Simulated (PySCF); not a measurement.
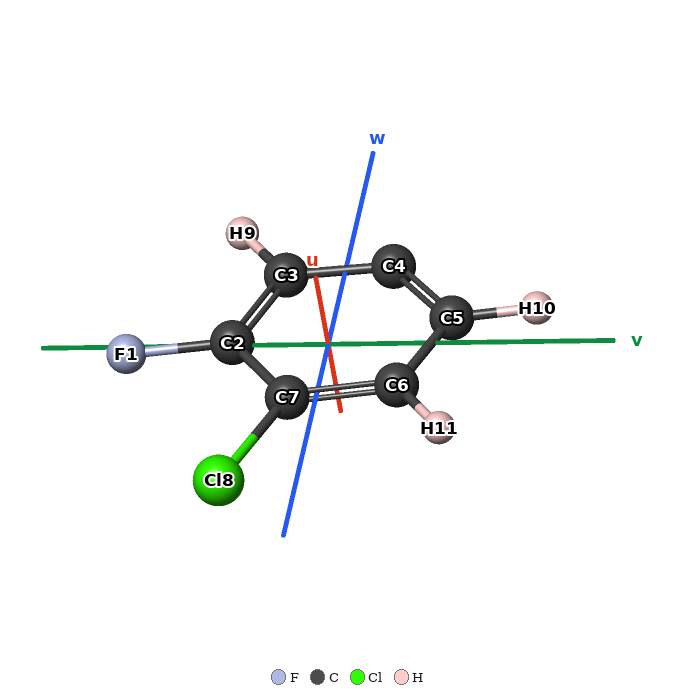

The lines u, v and w are the principal axes of the g tensor. Charge 0, doublet. The computed structure is the end point of a GFN2-xTB optimisation. No frequency run is at hand to confirm it as a minimum. Level of theory: UKS B3LYP, pcH-1 on C Cl F H, non-relativistic, mean-field spin-orbit, GIAO (PySCF 2.14.0).

### Along which axis does g lie farthest from the free-electron value?

Along v (in the molecular plane, nearly parallel to the C3–C4 bond): the shift is −608 ppm.

Give the principal values and shifts.

```
axis        g  shift (ppm)
   u  2.00290          581
   v  2.00171         −608
   w  2.00210         −219
```

Time and hardware: the PySCF run behind this (11 atoms in its input) took 61 s of wall time on one thread of Arm Neoverse V1, with a peak memory of 0.86 GiB. The host was shared with other jobs.
